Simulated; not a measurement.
# Run report: Si₂N, geometry relaxation (part 1 of 2)

Si₂N (slab, 3 atoms in the cell), computed with DFT PBE+D3(BJ), scalar-relativistic, plane waves, PAW, PAW set soft_1, spin-polarised.

The input holds or restrains some coordinates. Figures and captions count atoms from 1; the log counts them from 0 in places.

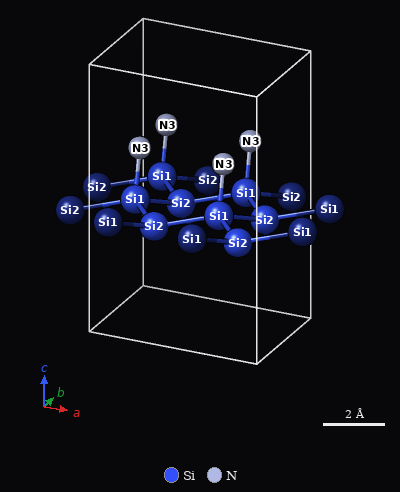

The structure as given in the input (ball-and-stick view of the 2 × 2 repeat of the cell, with the vacuum cut short, seen slightly off an axis; neighbours outside the cell are drawn fainter; atoms are numbered from 1 in the order of the input). Near neighbours in the crystal (not all of them lie inside the picture): Si has 1 N at 1.75 Å and 3 Si at 2.27 Å; Si has 3 Si at 2.27 Å; N has 1 Si at 1.75 Å.

## Input
```yaml
crystal:
  lattice:
    - [3.847525477, 0.0, 0.0]
    - [-1.9237627385, 3.3320548047, 0.0]
    - [0.0, 0.0, 15.9707979058]
  atoms:
    - { symbol: Si, position: [0.3333333333, 0.6666666667, 0.2799357886] }
    - { symbol: Si, position: [0.6666666667, 0.3333333333, 0.250457117] }
    - { symbol: "N", position: [0.3333333333, 0.8333333333, 0.3819170268], spin: 3.0 }
basis:
  ecutwfc: 420
kpoints:
  mp_grid: { grid: [9, 9, 1] }
hamiltonian:
  xc: pbe
  pseudopotentials: { kind: paw, paw: { folder: soft_1 } }
  dispersion: d3bj
scf:
  occupations: { method: gaussian, width: 0.1 }
output:
  forces: true
  eigenvalues: true
  populations: true
magnetization:
  spin_polarized: true
relax:
  adjacent_minimum: "off"
  f_tol: 0.025
  max_steps: 16
  constraints: [{ sites: [0, 1] }, { sites: [2], fix: xy }]
efield:
  axis: 3
  dipole_correction: true
  ramp_width: 0.04
```

Command:
```bash
dft run input.yaml --threads 1 --pin off --max-ram 3072MiB --backend cpu --events-out ev --progress --plain --runs-dir out
```

## Log
```
Engine: dft, x86_64-unknown-linux-gnu
Pseudopotentials: kind: paw
Pseudopotential: Si, paw, valence charge 4, recommended cutoff 420 eV (normal), [file]
Pseudopotential: N, paw, valence charge 5, recommended cutoff 420 eV (normal), [file]
Functional definition: PBE
  parameter kappa = 0.804
  parameter beta = 0.06672455060314922
  exchange = pbe_x(kappa = kappa, mu = beta*pi^2/3)
  correlation = pbe_c(beta = beta)
Crystal: 3 atoms, lattice volume = 204.748 Å³
Basis set: ecut = 420 eV, 4001 PW (Γ), exchange–correlation on 54×54×216 points (8 copies of the dense FFT grid, shifted against one another)
Bands: 12, of which v1, the nominal top of the filled ones, is band 7 counted from 1 (6 counted from 0)
Symmetry: 1 space group operations
k-points: 41 of 81 (time reversal used)
Non-local potential: Si, projectors of the file, l = 0: 2, l = 1: 2, l = 2: 1
Non-local potential: N, projectors of the file, l = 0: 2, l = 1: 2, l = 2: 1
PAW form: soft (Blöchl's): semilocal exchange-correlation on the pseudo side does not see the compensation charge
PAW one-centre angular grid: Si, 110 points (default); XC on 64 Gauss nodes
PAW one-centre angular grid: N, 110 points (default); XC on 64 Gauss nodes
Initial density: superposition of atomic densities (neutral atoms: chi_scale 0, normalization atom)
Starting moments: Σ|m| = 3 μB on 1 of 3 sites
Initial wavefunctions: pseudopotential atomic-orbital guess
Functional: x = pbe(κ = 0.804, μ = 0.2195149727645171), c = pbe(β = 0.06672455060314922)
SCF iter   1: F=—  HF=-1651.778184 eV  |F-HF|=—  |Δ(HF+E_count)|=         —  Δρ=4.62e-2 (↑1.82e-2 ↓4.62e-2)  dr2=7.77e0  dr2_m=1.49e0  M=1.020 μB ∫|m|=1.640 μB  β_m=0.30  ethr=3.10e-3  p=0.000 e·Å  D=1.19e-6 V/Å  ΔV_dip=-0.00 eV  dr2_dipole=1.34e0  V_vac-E_F(+/−)=6.79/6.79 eV  ⟨swp⟩=10.6  Hψ=10344  notcnv=0
efield: sawtooth ramp at fractional position 0.7962 (placed from the atoms, in the widest stretch of the axis that holds none; the zero of the levels goes with the place), width 0.0400; the density the first Hamiltonian is built on has a dipole p = 0.000 e·Å; the dipole correction subtracts the counter field D = 1.19e-6 V/Å, which shifts the + side's vacuum level by -0.00 eV against the − side's; the planar-averaged density in the ramp window peaks in size at 1.4e-6 e/Å³
preconditioner: auto → LDOS  [metal: Δε(μ)=0.082 eV  Ē_g=9.407 eV  σ=0.100 eV  W_gap=0.44  n_scr=8 (ndim 8)  ℏωp=9.0 eV  f_vac=0.614  D(μ)=0.61/eV (n_scr^D=2)]
spin=Collinear: LDOS preconditioning applied to the charge; magnetization (m = ρ↑ − ρ↓) channel mixes plain (no charge-response kernel on spin).
SCF iter   2: F=—  HF=-1651.631956 eV  |F-HF|=—  |Δ(HF+E_count)|=   1.46e-1  Δρ=2.95e-2 (↑1.38e-2 ↓2.95e-2)  dr2=2.40e0  dr2_m=7.00e-1  M=1.017 μB ∫|m|=1.667 μB  β_m=0.30  ethr=3.10e-3  p=-0.100 e·Å  D=-8.87e-2 V/Å  ΔV_dip=1.42 eV  dr2_dipole=3.88e-1  V_vac-E_F(+/−)=7.21/5.80 eV  ⟨swp⟩=3.5  Hψ=2529  notcnv=0  defer=78  κ⁻¹=1.0e0(r=1)
preconditioner: auto → none  [insulator: Δε(μ)=0.110 eV  Ē_g=8.989 eV  σ=0.100 eV  W_gap=0.55  n_scr=8 (ndim 8)  ℏωp=9.0 eV  f_vac=0.618  D(μ)=0.39/eV (n_scr^D=2)  ε∞_Penn≈2.0]
SCF iter   3: F=—  HF=-1651.545535 eV  |F-HF|=—  |Δ(HF+E_count)|=   8.64e-2  Δρ=1.56e-2 (↑1.56e-2 ↓1.38e-2)  dr2=1.36e-1  dr2_m=3.69e-1  M=1.036 μB ∫|m|=1.690 μB  β_m=0.30  ethr=3.10e-3  p=-0.219 e·Å  D=-1.94e-1 V/Å  ΔV_dip=3.10 eV  dr2_dipole=1.22e-2  V_vac-E_F(+/−)=7.48/4.38 eV  ⟨swp⟩=4.3  Hψ=2802  notcnv=0  defer=85  κ⁻¹=3.9e-3(r=2)
SCF iter   4: F=—  HF=-1651.712973 eV  |F-HF|=—  |Δ(HF+E_count)|=   1.67e-1  Δρ=1.40e-2 (↑8.65e-3 ↓1.40e-2)  dr2=3.64e-1  dr2_m=2.30e-1  M=1.000 μB ∫|m|=1.610 μB  β_m=0.30  ethr=1.05e-3  p=-0.173 e·Å  D=-1.53e-1 V/Å  ΔV_dip=2.45 eV  dr2_dipole=8.51e-2  V_vac-E_F(+/−)=7.20/4.75 eV  ⟨swp⟩=3.5  Hψ=2091  notcnv=0  defer=90  κ⁻¹=2.2e-3(r=3)
SCF iter   5: F=—  HF=-1651.752055 eV  |F-HF|=—  |Δ(HF+E_count)|=   3.91e-2  Δρ=8.99e-3 (↑7.88e-3 ↓8.99e-3)  dr2=3.19e-2  dr2_m=1.32e-1  M=1.000 μB ∫|m|=1.589 μB  β_m=0.30  ethr=1.05e-3  p=-0.210 e·Å  D=-1.85e-1 V/Å  ΔV_dip=2.96 eV  dr2_dipole=8.09e-3  V_vac-E_F(+/−)=7.36/4.40 eV  ⟨swp⟩=2.6  Hψ=1625  notcnv=0  defer=91  κ⁻¹=1.6e-4(r=4)
SCF iter   6: F=—  HF=-1651.793079 eV  |F-HF|=—  |Δ(HF+E_count)|=   4.10e-2  Δρ=6.52e-3 (↑6.23e-3 ↓6.52e-3)  dr2=7.18e-4  dr2_m=7.61e-2  M=1.000 μB ∫|m|=1.570 μB  β_m=0.30  ethr=2.45e-4  p=-0.229 e·Å  D=-2.02e-1 V/Å  ΔV_dip=3.23 eV  dr2_dipole=7.70e-5  V_vac-E_F(+/−)=7.51/4.28 eV  ⟨swp⟩=2.2  Hψ=1519  notcnv=0  defer=92  κ⁻¹=8.0e-6(r=5)
SCF iter   7: F=—  HF=-1651.817501 eV  |F-HF|=—  |Δ(HF+E_count)|=   2.44e-2  Δρ=5.00e-3 (↑4.94e-3 ↓5.00e-3)  dr2=2.32e-4  dr2_m=4.64e-2  M=1.000 μB ∫|m|=1.550 μB  β_m=1.20  ethr=5.52e-6  p=-0.229 e·Å  D=-2.02e-1 V/Å  ΔV_dip=3.23 eV  dr2_dipole=4.13e-5  V_vac-E_F(+/−)=7.53/4.30 eV  ⟨swp⟩=2.9  Hψ=1653  notcnv=0  defer=92
Mixer restart at iter 7: flushing history
spin-set hold released at iteration 7 (site moments contracting): the magnetisation degrees of freedom join the quasi-Newton model from the next iteration; the mixer history was flushed
SCF iter   8: F=—  HF=-1651.846814 eV  |F-HF|=—  |Δ(HF+E_count)|=   2.93e-2  Δρ=7.28e-4 (↑7.28e-4 ↓6.43e-4)  dr2=2.88e-4  dr2_m=7.74e-4  M=1.000 μB ∫|m|=1.498 μB  β_m=1.20  ethr=1.78e-6  p=-0.232 e·Å  D=-2.05e-1 V/Å  ΔV_dip=3.27 eV  dr2_dipole=3.48e-6  V_vac-E_F(+/−)=7.63/4.36 eV  ⟨swp⟩=4.4  Hψ=2447  notcnv=0  defer=92  κ⁻¹=1.0e0(r=1)
density mixer auto → broyden: gapped, with few screened modes (density of states about μ 0.54 of a free-electron gas's, 8 screened modes)
SCF iter   9: F=—  HF=-1651.850733 eV  |F-HF|=—  |Δ(HF+E_count)|=   3.92e-3  Δρ=3.66e-4 (↑3.16e-4 ↓3.66e-4)  dr2=2.73e-4  dr2_m=1.52e-4  M=1.000 μB ∫|m|=1.471 μB  β_m=1.20  ethr=1.78e-6  p=-0.231 e·Å  D=-2.04e-1 V/Å  ΔV_dip=3.26 eV  dr2_dipole=2.40e-5  V_vac-E_F(+/−)=7.63/4.37 eV  ⟨swp⟩=3.0  Hψ=1900  notcnv=0  defer=93  κ⁻¹=1.6e-2(r=2)
SCF iter  10: F=—  HF=-1651.852697 eV  |F-HF|=—  |Δ(HF+E_count)|=   1.96e-3  Δρ=3.09e-4 (↑3.09e-4 ↓1.73e-4)  dr2=3.49e-4  dr2_m=4.85e-5  M=1.000 μB ∫|m|=1.458 μB  β_m=1.20  ethr=1.78e-6  p=-0.233 e·Å  D=-2.06e-1 V/Å  ΔV_dip=3.28 eV  dr2_dipole=5.35e-5  V_vac-E_F(+/−)=7.64/4.36 eV  ⟨swp⟩=2.0  Hψ=1430  notcnv=0  defer=94  κ⁻¹=6.1e-3(r=3)
SCF iter  11: F=—  HF=-1651.854151 eV  |F-HF|=—  |Δ(HF+E_count)|=   1.45e-3  Δρ=1.49e-4 (↑1.25e-4 ↓1.49e-4)  dr2=1.00e-4  dr2_m=1.36e-5  M=1.000 μB ∫|m|=1.446 μB  β_m=1.20  ethr=1.78e-6  p=-0.231 e·Å  D=-2.05e-1 V/Å  ΔV_dip=3.27 eV  dr2_dipole=9.80e-6  V_vac-E_F(+/−)=7.65/4.38 eV  ⟨swp⟩=2.5  Hψ=1436  notcnv=0  defer=94  κ⁻¹=8.1e-4(r=4)
SCF iter  12: F=—  HF=-1651.855822 eV  |F-HF|=—  |Δ(HF+E_count)|=   1.67e-3  Δρ=4.27e-5 (↑4.27e-5 ↓4.19e-5)  dr2=6.91e-6  dr2_m=3.30e-7  M=1.000 μB ∫|m|=1.425 μB  β_m=1.20  ethr=7.73e-7  p=-0.232 e·Å  D=-2.05e-1 V/Å  ΔV_dip=3.28 eV  dr2_dipole=5.02e-8  V_vac-E_F(+/−)=7.66/4.38 eV  ⟨swp⟩=3.0  Hψ=1613  notcnv=0  defer=95  κ⁻¹=9.5e-5(r=5)
SCF iter  13: F=—  HF=-1651.855949 eV  |F-HF|=—  |Δ(HF+E_count)|=   1.27e-4  Δρ=2.40e-5 (↑2.33e-5 ↓2.40e-5)  dr2=1.86e-6  dr2_m=1.42e-8  M=1.000 μB ∫|m|=1.422 μB  β_m=1.20  ethr=5.32e-8  p=-0.232 e·Å  D=-2.05e-1 V/Å  ΔV_dip=3.28 eV  dr2_dipole=2.66e-9  V_vac-E_F(+/−)=7.66/4.38 eV  ⟨swp⟩=14.8  Hψ=8240  notcnv=0  κ⁻¹=2.3e-5(r=6)
SCF iter  14: F=-1651.855971 eV  HF=-1651.855971 eV  |F-HF|=5.60e-7  |Δ(HF+E_count)|=   2.20e-5  Δρ=6.90e-6 (↑6.90e-6 ↓4.85e-6)  dr2=8.55e-8  dr2_m=1.69e-8  M=1.000 μB ∫|m|=1.422 μB  ethr=1.43e-8  p=-0.232 e·Å  D=-2.05e-1 V/Å  ΔV_dip=3.28 eV  dr2_dipole=1.44e-10  V_vac-E_F(+/−)=7.66/4.38 eV  ⟨swp⟩=6.0  Hψ=4454  notcnv=0
SCF 1 converged in 14 iterations: F = -1651.855971 eV  dr2 = 8.55e-8
  greatest PAW one-centre occupation: 0.851 electrons in one spin orbital (limit 2), on the N atom at site 2 (counted from 0), in its partial waves of l = 0
relax step   1: F+E_penalty+E_count = -1651.85597111 eV  Δ(F+E_penalty+E_count) = +0.000e0 eV  max|allowed force component| = 1.149e0 eV/Å  Δτ_max = 0.0000 Å  (14 SCF iters, dr2 threshold 1.56e-5 eV, accepted)
Initial density: handed on by an earlier stage of this run
Starting moments: Σ|m| = 3 μB on 1 of 3 sites; this step starts from the density that it was given
Initial wavefunctions: those handed on with the density
iter 1 solved again at ethr=1.42e-4 eV; its pass at ethr=3.10e-3 eV (dr2=1.84e-2 eV) is discarded
SCF iter   1: F=—  HF=-1651.875835 eV  |F-HF|=—  |Δ(HF+E_count)|=         —  Δρ=2.49e-3 (↑1.46e-3 ↓2.49e-3)  dr2=1.88e-2  dr2_m=4.58e-3  M=1.000 μB ∫|m|=1.400 μB  β_m=1.20  ethr=1.42e-4  p=-0.232 e·Å  D=-2.05e-1 V/Å  ΔV_dip=3.28 eV  dr2_dipole=2.07e-3  V_vac-E_F(+/−)=7.73/4.45 eV  ⟨swp⟩=1.0  Hψ=4259  notcnv=0  defer=98
efield: sawtooth ramp at fractional position 0.7962 (handed on by an earlier solve), width 0.0400; the density the first Hamiltonian is built on has a dipole p = -0.232 e·Å; the dipole correction subtracts the counter field D = -2.05e-1 V/Å, which shifts the + side's vacuum level by +3.28 eV against the − side's; the planar-averaged density in the ramp window peaks in size at 2.2e-6 e/Å³
preconditioner: auto → none  [insulator: Δε(μ)=0.484 eV  Ē_g=9.268 eV  σ=0.100 eV  W_gap=1.00  n_scr=8 (ndim 8)  ℏωp=9.4 eV  f_vac=0.636  D(μ)=0.00/eV (n_scr^D=0)  ε∞_Penn≈2.0]
SCF iter   2: F=—  HF=-1651.887498 eV  |F-HF|=—  |Δ(HF+E_count)|=   1.17e-2  Δρ=1.82e-3 (↑1.82e-3 ↓1.57e-3)  dr2=7.72e-2  dr2_m=2.88e-4  M=1.000 μB ∫|m|=1.395 μB  β_m=1.20  ethr=1.42e-4  p=-0.253 e·Å  D=-2.23e-1 V/Å  ΔV_dip=3.57 eV  dr2_dipole=1.79e-2  V_vac-E_F(+/−)=7.81/4.25 eV  ⟨swp⟩=2.6  Hψ=1567  notcnv=0  defer=98  κ⁻¹=1.0e0(r=1)
density mixer auto → broyden: gapped, with few screened modes (density of states about μ 0.56 of a free-electron gas's, 8 screened modes)
SCF iter   3: F=—  HF=-1651.879797 eV  |F-HF|=—  |Δ(HF+E_count)|=   7.70e-3  Δρ=6.50e-4 (↑6.02e-4 ↓6.50e-4)  dr2=1.59e-3  dr2_m=7.06e-5  M=1.000 μB ∫|m|=1.389 μB  β_m=1.20  ethr=1.42e-4  p=-0.233 e·Å  D=-2.06e-1 V/Å  ΔV_dip=3.29 eV  dr2_dipole=9.54e-5  V_vac-E_F(+/−)=7.71/4.42 eV  ⟨swp⟩=1.9  Hψ=1104  notcnv=0  defer=99  κ⁻¹=7.1e-3(r=2)
SCF iter   4: F=—  HF=-1651.879688 eV  |F-HF|=—  |Δ(HF+E_count)|=   1.09e-4  Δρ=3.73e-4 (↑3.52e-4 ↓3.73e-4)  dr2=2.76e-4  dr2_m=6.33e-6  M=1.000 μB ∫|m|=1.383 μB  β_m=1.20  ethr=1.22e-5  p=-0.233 e·Å  D=-2.06e-1 V/Å  ΔV_dip=3.30 eV  dr2_dipole=1.83e-6  V_vac-E_F(+/−)=7.71/4.41 eV  ⟨swp⟩=1.9  Hψ=1450  notcnv=0  defer=99  κ⁻¹=8.6e-4(r=3)
SCF iter   5: F=—  HF=-1651.879750 eV  |F-HF|=—  |Δ(HF+E_count)|=   6.14e-5  Δρ=1.57e-4 (↑1.57e-4 ↓1.39e-4)  dr2=3.96e-5  dr2_m=1.13e-6  M=1.000 μB ∫|m|=1.378 μB  β_m=1.20  ethr=6.34e-7  p=-0.233 e·Å  D=-2.06e-1 V/Å  ΔV_dip=3.29 eV  dr2_dipole=4.64e-11  V_vac-E_F(+/−)=7.70/4.41 eV  ⟨swp⟩=10.5  Hψ=7111  notcnv=0  κ⁻¹=1.5e-4(r=4)
SCF iter   6: F=-1651.879798 eV  HF=-1651.879787 eV  |F-HF|=1.15e-5  |Δ(HF+E_count)|=   3.73e-5  Δρ=6.09e-5 (↑5.68e-5 ↓6.09e-5)  dr2=7.27e-6  dr2_m=8.09e-8  M=1.000 μB ∫|m|=1.377 μB  ethr=3.05e-7  p=-0.233 e·Å  D=-2.06e-1 V/Å  ΔV_dip=3.29 eV  dr2_dipole=1.23e-8  V_vac-E_F(+/−)=7.70/4.41 eV  ⟨swp⟩=6.1  Hψ=4615  notcnv=0
SCF 2 converged in 6 iterations: F = -1651.879798 eV  dr2 = 7.27e-6
  greatest PAW one-centre occupation: 0.850 electrons in one spin orbital (limit 2), on the N atom at site 2 (counted from 0), in its partial waves of l = 0
relax step   2: F+E_penalty+E_count = -1651.87979836 eV  Δ(F+E_penalty+E_count) = -2.383e-2 eV  max|allowed force component| = 7.326e-1 eV/Å  Δτ_max = 0.0251 Å  (6 SCF iters, dr2 threshold 8.25e-5 eV, accepted)
iter 1 solved again at ethr=4.51e-4 eV; its pass at ethr=3.10e-3 eV (dr2=5.86e-2 eV) is discarded
SCF iter   1: F=—  HF=-1651.883451 eV  |F-HF|=—  |Δ(HF+E_count)|=         —  Δρ=4.33e-3 (↑2.48e-3 ↓4.33e-3)  dr2=5.88e-2  dr2_m=1.31e-2  M=1.000 μB ∫|m|=1.343 μB  β_m=1.20  ethr=4.51e-4  p=-0.233 e·Å  D=-2.06e-1 V/Å  ΔV_dip=3.29 eV  dr2_dipole=6.18e-3  V_vac-E_F(+/−)=7.81/4.52 eV  ⟨swp⟩=1.1  Hψ=4889  notcnv=0  defer=98
efield: sawtooth ramp at fractional position 0.7962 (handed on by an earlier solve), width 0.0400; the density the first Hamiltonian is built on has a dipole p = -0.233 e·Å; the dipole correction subtracts the counter field D = -2.06e-1 V/Å, which shifts the + side's vacuum level by +3.29 eV against the − side's; the planar-averaged density in the ramp window peaks in size at 2.1e-6 e/Å³
preconditioner: auto → none  [insulator: Δε(μ)=0.476 eV  Ē_g=9.351 eV  σ=0.100 eV  W_gap=1.00  n_scr=8 (ndim 8)  ℏωp=9.4 eV  f_vac=0.638  D(μ)=0.00/eV (n_scr^D=0)  ε∞_Penn≈2.0]
SCF iter   2: F=—  HF=-1651.916875 eV  |F-HF|=—  |Δ(HF+E_count)|=   3.34e-2  Δρ=3.17e-3 (↑3.17e-3 ↓2.74e-3)  dr2=2.28e-1  dr2_m=8.84e-4  M=1.000 μB ∫|m|=1.333 μB  β_m=1.20  ethr=4.51e-4  p=-0.269 e·Å  D=-2.37e-1 V/Å  ΔV_dip=3.79 eV  dr2_dipole=5.22e-2  V_vac-E_F(+/−)=7.96/4.17 eV  ⟨swp⟩=3.3  Hψ=1778  notcnv=0  defer=98  κ⁻¹=1.0e0(r=1)
density mixer auto → broyden: gapped, with few screened modes (density of states about μ 0.59 of a free-electron gas's, 8 screened modes)
SCF iter   3: F=—  HF=-1651.894004 eV  |F-HF|=—  |Δ(HF+E_count)|=   2.29e-2  Δρ=1.14e-3 (↑1.07e-3 ↓1.14e-3)  dr2=4.98e-3  dr2_m=1.95e-4  M=1.000 μB ∫|m|=1.324 μB  β_m=1.20  ethr=4.51e-4  p=-0.235 e·Å  D=-2.07e-1 V/Å  ΔV_dip=3.31 eV  dr2_dipole=3.02e-4  V_vac-E_F(+/−)=7.79/4.47 eV  ⟨swp⟩=1.7  Hψ=1592  notcnv=0  defer=99  κ⁻¹=7.0e-3(r=2)
SCF iter   4: F=—  HF=-1651.893673 eV  |F-HF|=—  |Δ(HF+E_count)|=   3.30e-4  Δρ=6.57e-4 (↑6.22e-4 ↓6.57e-4)  dr2=8.41e-4  dr2_m=1.47e-5  M=1.000 μB ∫|m|=1.316 μB  β_m=1.20  ethr=3.83e-5  p=-0.235 e·Å  D=-2.08e-1 V/Å  ΔV_dip=3.32 eV  dr2_dipole=6.48e-6  V_vac-E_F(+/−)=7.78/4.45 eV  ⟨swp⟩=2.0  Hψ=1295  notcnv=0  defer=99  κ⁻¹=8.8e-4(r=3)
SCF iter   5: F=—  HF=-1651.893890 eV  |F-HF|=—  |Δ(HF+E_count)|=   2.17e-4  Δρ=2.75e-4 (↑2.75e-4 ↓2.45e-4)  dr2=1.21e-4  dr2_m=3.44e-6  M=1.000 μB ∫|m|=1.309 μB  β_m=1.20  ethr=6.47e-6  p=-0.234 e·Å  D=-2.07e-1 V/Å  ΔV_dip=3.31 eV  dr2_dipole=1.60e-8  V_vac-E_F(+/−)=7.76/4.45 eV  ⟨swp⟩=2.3  Hψ=1427  notcnv=0  defer=99  κ⁻¹=1.4e-4(r=4)
SCF iter   6: F=—  HF=-1651.893999 eV  |F-HF|=—  |Δ(HF+E_count)|=   1.09e-4  Δρ=1.06e-4 (↑9.82e-5 ↓1.06e-4)  dr2=2.06e-5  dr2_m=2.48e-7  M=1.000 μB ∫|m|=1.307 μB  β_m=1.20  ethr=9.32e-7  p=-0.235 e·Å  D=-2.07e-1 V/Å  ΔV_dip=3.31 eV  dr2_dipole=1.39e-7  V_vac-E_F(+/−)=7.77/4.46 eV  ⟨swp⟩=1.5  Hψ=1146  notcnv=0  defer=99  κ⁻¹=2.0e-5(r=5)
SCF iter   7: F=-1651.894033 eV  HF=-1651.894029 eV  |F-HF|=3.96e-6  |Δ(HF+E_count)|=   2.99e-5  Δρ=2.97e-5 (↑2.97e-5 ↓2.47e-5)  dr2=1.75e-6  dr2_m=9.99e-8  M=1.000 μB ∫|m|=1.306 μB  ethr=1.58e-7  p=-0.235 e·Å  D=-2.08e-1 V/Å  ΔV_dip=3.32 eV  dr2_dipole=7.90e-9  V_vac-E_F(+/−)=7.77/4.46 eV  ⟨swp⟩=12.3  Hψ=6993  notcnv=0
SCF 3 converged in 7 iterations: F = -1651.894033 eV  dr2 = 1.75e-6
relax step   3: F+E_penalty+E_count = -1651.89403321 eV  Δ(F+E_penalty+E_count) = -1.423e-2 eV  max|allowed force component| = 1.004e-1 eV/Å  Δτ_max = 0.0425 Å  (7 SCF iters, dr2 threshold 3.35e-5 eV, accepted)
```

A run of the PBE+D3(BJ) relaxation behind this (3 atoms in its input) took 58 s of wall time on one thread of Intel Xeon 6975P-C (Granite Rapids), with a peak memory of 0.57 GiB. The host was shared, so the time is rough. The program was a development build.
